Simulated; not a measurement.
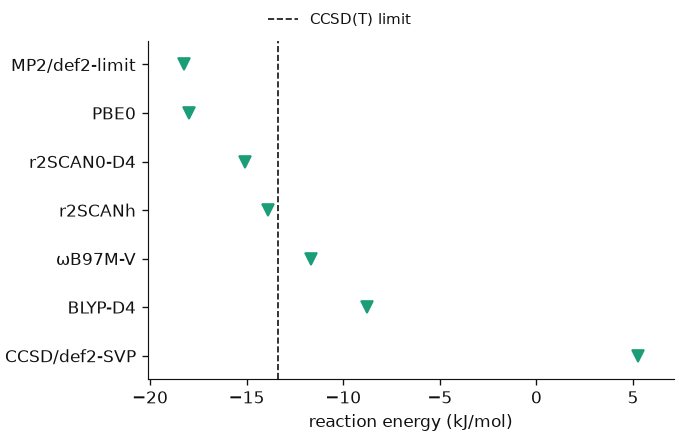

Electronic reaction energy of GeSiH₆O₂ (O[SiH2][O][GeH3]) + SiH₃SCl (S[SiH2]Cl) → GeSiH₅SCl (Cl[SiH2][S][GeH3]) + SiH₄O₂ (O[SiH2]O) (SMILES in brackets) at several levels (functionals in def2-TZVPP unless a basis is named), isolated molecules at PBE0-D4 triple-zeta geometries, minima by their frequencies, no zero-point or thermal terms. The line is frozen-core CCSD(T) at the basis limit (MP2 extrapolated from triple and quadruple zeta, plus CCSD(T) less MP2 in a smaller set). No dispersion term is added to PBE0 and r2SCANh. The distance of CCSD/def2-SVP to the limit includes basis error. The limit lies 5.1 kJ/mol from CCSD(T)/def2-TZVPP, so the line itself is uncertain by a part of that.

What do zero-point energy and temperature add?

Answer. Zero-point change 5.6 kJ/mol; at 298.15 K and 1 bar the CCSD(T) limit plus thermal terms gives an enthalpy of reaction of −7.6 and a free energy of −5.3 kJ/mol (harmonic PBE0-D4 modes, ideal gas).

Which level comes closest to the line (CCSD(T) limit), and which misses most?

Answer. Closest r2SCANh (−13.9 kJ/mol), against −13.4 kJ/mol; farthest CCSD/def2-SVP (5.2 kJ/mol).

Caveats: no scalar relativity up to krypton; outer-core shells are correlated without core-valence functions, which makes the correlated values less sure; one conformer of each flexible molecule.
